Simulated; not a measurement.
# Run report: CH₃FNSi (charge −1), nudged elastic band

The run: nudged elastic band of CH₃FNSi, charge −1, SMILES N=C[SiH-]F. Method and program: RKS r2SCAN-D4/def2-SVP.

It belongs to a series of runs on one base structure; here: band between the two ends. Figures and captions count atoms from 1; the log counts them from 0 in places.

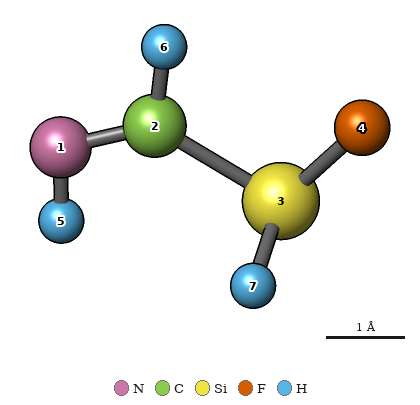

**Figure 1.** The input geometry (ball-and-stick view, seen at a tilt; atoms are numbered from 1 in the order of the input). Bond lengths as drawn: C–H 1.12 Å, C–N 1.29 Å, C–Si 1.93 Å, F–Si 1.71 Å, H–N 1.04 Å and H–Si 1.56 Å.

**Results in brief**

```tsv
quantity	value
outcome	converged
highest image above the start	1.562 eV
highest image above the end	1.365 eV
hardware	1 thread of Intel Xeon (Sapphire Rapids), 192 GiB of memory available, shared host
wall time	6.3 min
peak memory	0.14 GiB
```

**Notes**

Whether the highest image is a saddle point, and of what order, was not checked.

**Input file**
```yaml
crystal:
  periodic: [false, false, false]
  atoms:
    - { symbol: "N", position_ang: [0.82245, 0.754667, -1.34802] }
    - { symbol: C, position_ang: [-0.016852, 0.585639, -0.376615] }
    - { symbol: Si, position_ang: [0.098174, -0.541628, 1.188398] }
    - { symbol: F, position_ang: [-1.483017, -0.316271, 1.785534] }
    - { symbol: H, position_ang: [1.592232, 0.07237, -1.209543] }
    - { symbol: H, position_ang: [-0.890946, 1.288981, -0.403578] }
    - { symbol: H, position_ang: [-0.122031, -1.843758, 0.363824] }
total_charge: -1
basis:
  gaussian: { orbitals: def2-SVP }
hamiltonian:
  xc: r2scan
  dispersion: d4
neb:
  order_check: false
  images: 5
  f_tol: 0.05
  max_iterations: 60
  spring: 20.0
  final_atoms:
    - { symbol: "N", position_ang: [1.21413244, 0.31685032, -1.10573409] }
    - { symbol: C, position_ang: [0.21629431, 0.34993305, -0.28015004] }
    - { symbol: Si, position_ang: [-0.01351044, -0.64694681, 1.35375115] }
    - { symbol: F, position_ang: [-1.63573287, -0.1802247, 1.63336167] }
    - { symbol: H, position_ang: [1.0820336, 1.04230634, -1.82964066] }
    - { symbol: H, position_ang: [-0.59825714, 1.12160324, -0.41176311] }
    - { symbol: H, position_ang: [-0.26494989, -2.00352144, 0.64017509] }
  initial_path:
    images:
      - { positions_ang: [[0.82245, 0.754667, -1.34802], [-0.016852, 0.585639, -0.376615], [0.098174, -0.541628, 1.188398], [-1.483017, -0.316271, 1.785534], [1.592232, 0.07237, -1.209543], [-0.890946, 1.288981, -0.403578], [-0.122031, -1.843758, 0.363824]] }
      - { positions_ang: [[0.93748177, 0.73451384, -1.23797243], [0.02628067, 0.57538763, -0.34092715], [0.04110482, -0.51749345, 1.20730048], [-1.57360765, -0.39433187, 1.69469038], [1.40083294, 0.13117635, -1.45095537], [-0.78377318, 1.33092545, -0.39388239], [-0.04830937, -1.86017796, 0.52174649]] }
      - { positions_ang: [[1.05251354, 0.71436069, -1.12792487], [0.06941334, 0.56513627, -0.3052393], [-0.01596436, -0.4933589, 1.22620296], [-1.6641983, -0.47239275, 1.60384676], [1.20943389, 0.1899827, -1.69236774], [-0.67660037, 1.3728699, -0.38418679], [0.02541227, -1.87659791, 0.67966897]] }
      - { positions_ang: [[1.16754531, 0.69420753, -1.0178773], [0.11254601, 0.5548849, -0.26955146], [-0.07303354, -0.46922435, 1.24510544], [-1.75478895, -0.55045362, 1.51300314], [1.01803483, 0.24878906, -1.9337801], [-0.56942755, 1.41481435, -0.37449118], [0.0991339, -1.89301787, 0.83759146]] }
      - { positions_ang: [[1.18307435, 0.56842179, -1.0471629], [0.14712877, 0.48656762, -0.27308432], [-0.0531925, -0.52846517, 1.28132068], [-1.71510359, -0.42704398, 1.55312265], [1.03936775, 0.51329482, -1.89906696], [-0.57903742, 1.31707731, -0.38691516], [-0.02222736, -1.92985239, 0.771786]] }
      - { positions_ang: [[1.19860339, 0.44263606, -1.07644849], [0.18171154, 0.41825033, -0.27661718], [-0.03335147, -0.58770599, 1.31753591], [-1.67541823, -0.30363434, 1.59324216], [1.06070068, 0.77780058, -1.86435381], [-0.58864728, 1.21934028, -0.39933914], [-0.14358863, -1.96668692, 0.70598054]] }
      - { positions_ang: [[1.21413244, 0.31685032, -1.10573409], [0.21629431, 0.34993305, -0.28015004], [-0.01351044, -0.64694681, 1.35375115], [-1.63573287, -0.1802247, 1.63336167], [1.0820336, 1.04230634, -1.82964066], [-0.59825714, 1.12160324, -0.41176311], [-0.26494989, -2.00352144, 0.64017509]] }
```

Launched with:
```bash
dft run input.yaml --threads 1 --pin off --max-ram 2048MiB --backend cpu --events-out ev --progress --plain --runs-dir out
```

**What the program printed**
```
Engine: dft, x86_64-unknown-linux-gnu
Functional definition: r2SCAN
  parameter k0 = 0.174
  parameter k1 = 0.065
  parameter a1 = 4.9479
  exchange = r2scan_x(k0 = k0, k1 = k1, a1 = a1)
  correlation = r2scan_c
848 factors; their error is unknown
mean field evaluation 1: about -13159.0404 eV, gradient 2.9e1 eV
mean field evaluation 2: about -13153.3281 eV, gradient 5.6e1 eV
mean field evaluation 4: about -13161.0690 eV, gradient 4.4e0 eV
mean field evaluation 8: about -13161.1146 eV, gradient 5.0e-2 eV
mean field evaluation 16: about -13161.0495 eV, gradient 8.4e-5 eV
mean field -13161.04951917 eV, -483.6596489496 hartree, gradient 9.9e-6 eV, S^2 0.000000; 0 other end points of the search recorded, 0 dependent functions left out
the calculation of the forces begins
reference -13161.04952739 eV, -483.6596492519 hartree; 20, 20 occupied and 55, 55 virtual orbitals, 848 factors
848 factors; their error is unknown
mean field evaluation 32: about -13160.8518 eV, gradient 1.9e-3 eV
mean field -13160.85176891 eV, -483.6523817617 hartree, gradient 1.5e-5 eV, S^2 0.000000; 0 other end points of the search recorded, 0 dependent functions left out
[... from here on the field's lines of each further geometry are left out, up to the last ...]
NEB iter   1: max|band force component| = 1.714e1 eV/Å  barrier→ = 3.5412 eV  barrier← = 3.3433 eV  Δτ_max = 0.1921 Å  (213 SCF iters)
NEB iter   2: max|band force component| = 2.029e0 eV/Å  barrier→ = 1.8664 eV  barrier← = 1.6684 eV  Δτ_max = 0.1898 Å  (183 SCF iters)
NEB iter   3: max|band force component| = 1.631e0 eV/Å  barrier→ = 1.8209 eV  barrier← = 1.6230 eV  Δτ_max = 0.1020 Å  (173 SCF iters)
NEB iter   4: max|band force component| = 1.259e0 eV/Å  barrier→ = 1.6892 eV  barrier← = 1.4913 eV  Δτ_max = 0.0504 Å  (152 SCF iters)
NEB iter   5: max|band force component| = 7.492e-1 eV/Å  barrier→ = 1.5943 eV  barrier← = 1.3964 eV  Δτ_max = 0.1210 Å  (154 SCF iters)
NEB iter   6: max|band force component| = 1.917e0 eV/Å  barrier→ = 1.3702 eV  barrier← = 1.1722 eV  CI = image 3  Δτ_max = 0.1665 Å  (163 SCF iters)
NEB iter   7: max|band force component| = 5.675e-1 eV/Å  barrier→ = 1.7144 eV  barrier← = 1.5164 eV  CI = image 3  Δτ_max = 0.0696 Å  (159 SCF iters)
NEB iter   8: max|band force component| = 6.030e-1 eV/Å  barrier→ = 1.6650 eV  barrier← = 1.4671 eV  CI = image 3  Δτ_max = 0.0655 Å  (155 SCF iters)
NEB iter   9: max|band force component| = 1.871e-1 eV/Å  barrier→ = 1.6332 eV  barrier← = 1.4353 eV  CI = image 3  Δτ_max = 0.0858 Å  (155 SCF iters)
NEB iter  10: max|band force component| = 1.797e-1 eV/Å  barrier→ = 1.6105 eV  barrier← = 1.4126 eV  CI = image 3  Δτ_max = 0.0431 Å  (154 SCF iters)
NEB iter  11: max|band force component| = 1.723e-1 eV/Å  barrier→ = 1.6001 eV  barrier← = 1.4022 eV  CI = image 3  Δτ_max = 0.0672 Å  (154 SCF iters)
NEB iter  12: max|band force component| = 1.552e-1 eV/Å  barrier→ = 1.5889 eV  barrier← = 1.3910 eV  CI = image 3  Δτ_max = 0.0463 Å  (152 SCF iters)
NEB iter  13: max|band force component| = 2.062e-1 eV/Å  barrier→ = 1.5833 eV  barrier← = 1.3853 eV  CI = image 3  Δτ_max = 0.0340 Å  (154 SCF iters)
NEB iter  14: max|band force component| = 1.145e-1 eV/Å  barrier→ = 1.5770 eV  barrier← = 1.3791 eV  CI = image 3  Δτ_max = 0.0211 Å  (156 SCF iters)
NEB iter  15: max|band force component| = 1.167e-1 eV/Å  barrier→ = 1.5737 eV  barrier← = 1.3758 eV  CI = image 3  Δτ_max = 0.0090 Å  (157 SCF iters)
NEB iter  16: max|band force component| = 9.709e-2 eV/Å  barrier→ = 1.5719 eV  barrier← = 1.3740 eV  CI = image 3  Δτ_max = 0.0084 Å  (151 SCF iters)
NEB iter  17: max|band force component| = 9.100e-2 eV/Å  barrier→ = 1.5704 eV  barrier← = 1.3725 eV  CI = image 3  Δτ_max = 0.0084 Å  (152 SCF iters)
NEB iter  18: max|band force component| = 8.296e-2 eV/Å  barrier→ = 1.5690 eV  barrier← = 1.3711 eV  CI = image 3  Δτ_max = 0.0100 Å  (149 SCF iters)
NEB iter  19: max|band force component| = 7.326e-2 eV/Å  barrier→ = 1.5675 eV  barrier← = 1.3696 eV  CI = image 3  Δτ_max = 0.0107 Å  (150 SCF iters)
NEB iter  20: max|band force component| = 6.219e-2 eV/Å  barrier→ = 1.5661 eV  barrier← = 1.3682 eV  CI = image 3  Δτ_max = 0.0109 Å  (149 SCF iters)
NEB iter  21: max|band force component| = 5.208e-2 eV/Å  barrier→ = 1.5649 eV  barrier← = 1.3670 eV  CI = image 3  Δτ_max = 0.0098 Å  (150 SCF iters)
NEB iter  22: max|band force component| = 4.524e-2 eV/Å  barrier→ = 1.5640 eV  barrier← = 1.3661 eV  CI = image 3  Δτ_max = 0.0079 Å  (152 SCF iters)
NEB iter  23: max|band force component| = 6.028e-2 eV/Å  barrier→ = 1.5635 eV  barrier← = 1.3656 eV  CI = image 3  Δτ_max = 0.0124 Å  (32 SCF iters)
NEB iter  24: max|band force component| = 5.918e-2 eV/Å  barrier→ = 1.5630 eV  barrier← = 1.3651 eV  CI = image 3  Δτ_max = 0.0076 Å  (160 SCF iters)
NEB iter  25: max|band force component| = 2.640e-2 eV/Å  barrier→ = 1.5626 eV  barrier← = 1.3647 eV  CI = image 3  Δτ_max = 0.0043 Å  (145 SCF iters)
the calculation of the forces begins
reference -13160.76033944 eV, -483.6490217906 hartree; 20, 20 occupied and 55, 55 virtual orbitals, 848 factors
848 factors; their error is unknown
mean field -13159.48736137 eV, -483.6022407094 hartree, gradient 2.3e-5 eV, S^2 0.000000; 1 other end points of the search recorded, 0 dependent functions left out
the calculation of the forces begins
reference -13159.48737029 eV, -483.6022410374 hartree; 20, 20 occupied and 55, 55 virtual orbitals, 848 factors
NEB iter  26: max|band force component| = 3.432e-2 eV/Å  barrier→ = 1.5624 eV  barrier← = 1.3645 eV  CI = image 3  Δτ_max = 0.0000 Å  (178 SCF iters)
```

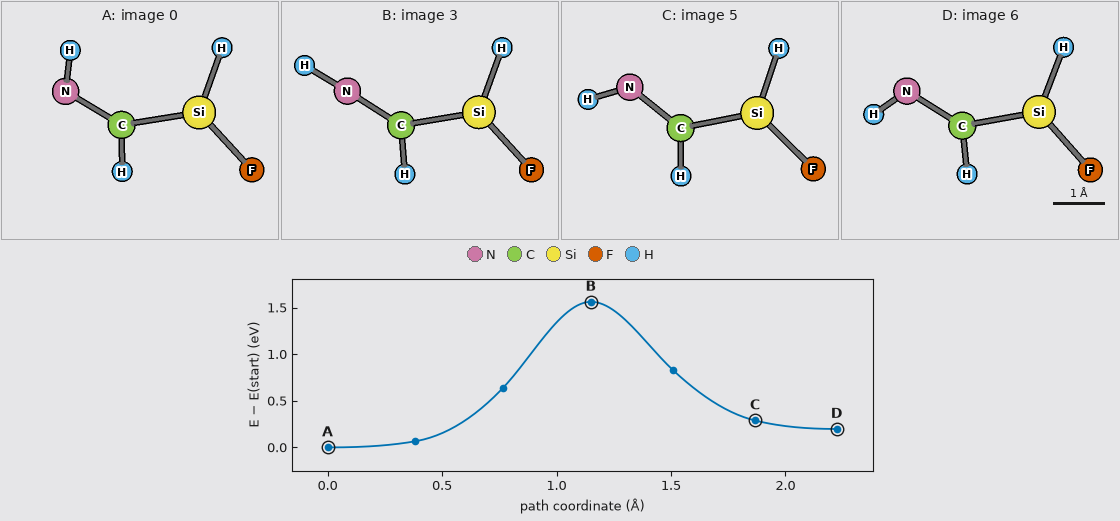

**Figure 2.** Images of the last band (counted from 0; ball-and-stick, seen at a tilt) above the energy along the path; the line is a cubic interpolation that uses the forces. The highest image is number 3, 1.562 eV above the start and 1.365 eV above the end (the climbing image); the end lies 0.198 eV above the start. The path is 2.22 Å long. The band converged in 26 iterations.

```
Total energy: -13159.52294989 eV, -483.6035485633 hartree
Atom 0 at     0.930173     0.502587    -1.195917 Å, force    -0.018450    -0.029776    -0.024367 eV/Å
Atom 1 at     0.030132     0.460678    -0.312698 Å, force     0.008591     0.015641     0.016416 eV/Å
Atom 2 at     0.026959    -0.544118     1.347492 Å, force     0.000965     0.001452    -0.002621 eV/Å
Atom 3 at    -1.592095    -0.245106     1.808781 Å, force     0.000099    -0.001657    -0.000779 eV/Å
Atom 4 at     1.652982     0.564911    -1.868824 Å, force     0.011333     0.015622     0.011677 eV/Å
Atom 5 at    -0.882061     1.170515    -0.404617 Å, force    -0.001018    -0.001063    -0.001097 eV/Å
Atom 6 at    -0.166080    -1.909466     0.625783 Å, force    -0.001521    -0.000219     0.000771 eV/Å
Dipole moment:     0.080326     0.237506    -0.507003 e Å
this run last wrote the band of iteration 26 to [file]; this run last wrote the band within `neb.f_tol` of iteration 25 to [file]
```

**The last band as extended XYZ (Å, eV, eV/Å)**
```
7
Properties=species:S:1:pos:R:3:forces:R:3 image=0 energy=-13161.08536
N     0.8225    0.7547   -1.3480   -0.0030  -0.0021   0.0046
C    -0.0169    0.5856   -0.3766    0.0032   0.0075  -0.0027
Si    0.0982   -0.5416    1.1884    0.0021  -0.0015   0.0000
F    -1.4830   -0.3163    1.7855   -0.0002   0.0000  -0.0009
H     1.5922    0.0724   -1.2095    0.0022  -0.0017  -0.0013
H    -0.8909    1.2890   -0.4036   -0.0036   0.0000  -0.0006
H    -0.1220   -1.8438    0.3638   -0.0008  -0.0022   0.0010
7
Properties=species:S:1:pos:R:3:forces:R:3 image=1 energy=-13161.01931
N     0.8063    0.8123   -1.3767   -0.0446   0.1093  -0.0826
C     0.0448    0.5142   -0.3716   -0.0451   0.0640  -0.0734
Si    0.0745   -0.5724    1.2425    0.0833   0.0227  -0.1015
F    -1.5283   -0.2308    1.7291    0.1053   0.0171  -0.0363
H     1.6590    0.2270   -1.4052   -0.0972  -0.2273   0.3449
H    -0.8671    1.1686   -0.3309   -0.0542   0.0062   0.0217
H    -0.1893   -1.9189    0.5128    0.0525   0.0079  -0.0728
7
Properties=species:S:1:pos:R:3:forces:R:3 image=2 energy=-13160.44449
N     0.8221    0.7216   -1.3318   -0.9986   1.7398  -1.1907
C     0.0721    0.4606   -0.3226    0.1991  -0.0757  -0.1635
Si    0.0291   -0.5777    1.3267    0.1689  -0.0517  -0.0710
F    -1.5843   -0.2327    1.7797    0.1559   0.0554  -0.1431
H     1.7108    0.3914   -1.6925    0.3168  -1.2862   1.2946
H    -0.8338    1.1576   -0.3465    0.1222  -0.3506   0.2912
H    -0.2160   -1.9209    0.5871    0.0356  -0.0311  -0.0175
7
Properties=species:S:1:pos:R:3:forces:R:3 image=3 energy=-13159.52294
N     0.9302    0.5026   -1.1959   -0.0185  -0.0298  -0.0244
C     0.0301    0.4607   -0.3127    0.0086   0.0156   0.0164
Si    0.0270   -0.5441    1.3475    0.0010   0.0015  -0.0026
F    -1.5921   -0.2451    1.8088    0.0001  -0.0017  -0.0008
H     1.6530    0.5649   -1.8688    0.0113   0.0156   0.0117
H    -0.8821    1.1705   -0.4046   -0.0010  -0.0011  -0.0011
H    -0.1661   -1.9095    0.6258   -0.0015  -0.0002   0.0008
7
Properties=species:S:1:pos:R:3:forces:R:3 image=4 energy=-13160.25569
N     1.0691    0.3428   -1.0670    1.0390  -1.3286   0.8884
C     0.0347    0.4688   -0.3243    0.0553   0.0206  -0.1163
Si    0.0224   -0.5393    1.3373   -0.0698   0.0825  -0.0468
F    -1.6032   -0.2827    1.8008   -0.0821   0.0093  -0.0080
H     1.4727    0.7421   -1.9085   -1.2425   1.0295  -0.3185
H    -0.8564    1.1794   -0.4577    0.3238   0.1523  -0.4137
H    -0.1394   -1.9112    0.6195   -0.0237   0.0344   0.0149
7
Properties=species:S:1:pos:R:3:forces:R:3 image=5 energy=-13160.79609
N     1.1706    0.2905   -1.0359    0.1972  -0.1406   0.0409
C     0.1133    0.4223   -0.3023    0.1418  -0.1084   0.0247
Si   -0.0047   -0.5763    1.3472   -0.0409  -0.0093   0.0475
F    -1.6383   -0.2897    1.7559   -0.0604   0.0491  -0.0703
H     1.2394    0.9054   -1.8600   -0.4799   0.2580   0.0548
H    -0.7126    1.1776   -0.5065    0.2687  -0.0373  -0.1509
H    -0.1676   -1.9299    0.6015   -0.0264  -0.0116   0.0534
7
Properties=species:S:1:pos:R:3:forces:R:3 image=6 energy=-13160.88744
N     1.2141    0.3169   -1.1057    0.0035   0.0042  -0.0108
C     0.2163    0.3499   -0.2802   -0.0057  -0.0133   0.0026
Si   -0.0135   -0.6469    1.3538   -0.0078   0.0072   0.0089
F    -1.6357   -0.1802    1.6334    0.0111  -0.0017  -0.0033
H     1.0820    1.0423   -1.8296    0.0022  -0.0015   0.0077
H    -0.5983    1.1216   -0.4118   -0.0034   0.0041  -0.0009
H    -0.2650   -2.0035    0.6402    0.0000   0.0010  -0.0042
```
